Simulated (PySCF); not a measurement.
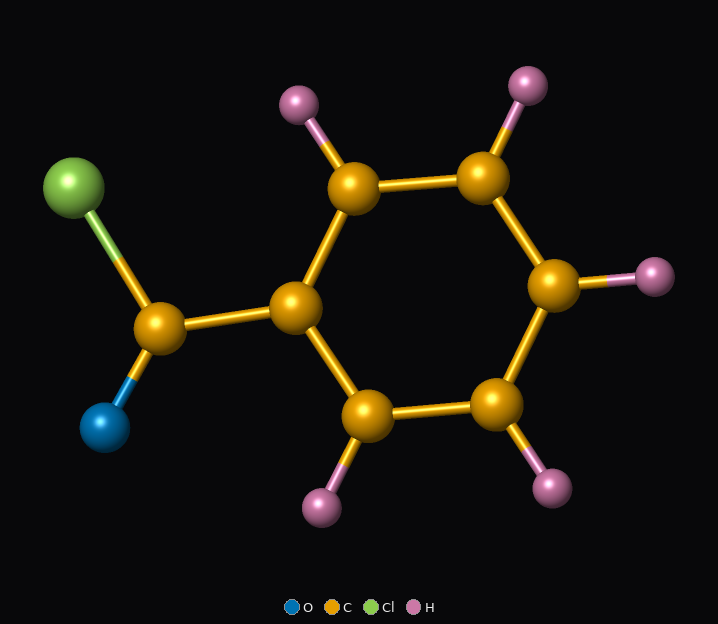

Simulated data, not a measurement (program: PySCF).

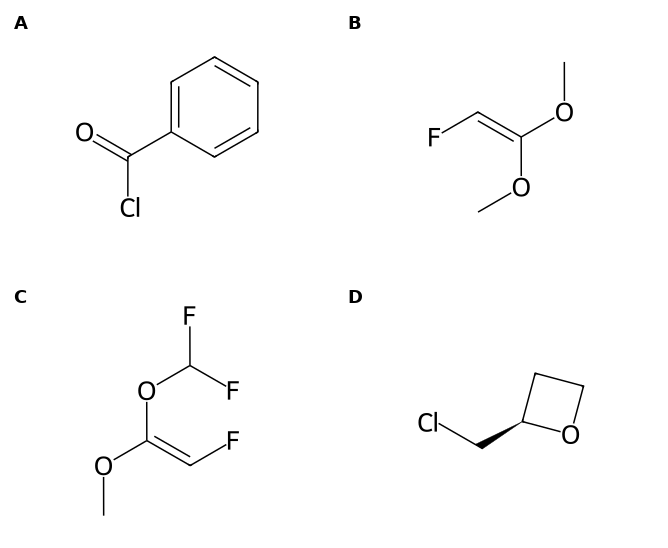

The first picture shows one of the molecules drawn in the second. Which?

A, `O=C(Cl)c1ccccc1`.

Cost: 4 timed runs behind this (inputs of 13 to 14 atoms) needed 22 to 48 s of wall time each, on one thread of Arm Neoverse V1 or Arm Neoverse V2. The hosts were shared with other jobs.
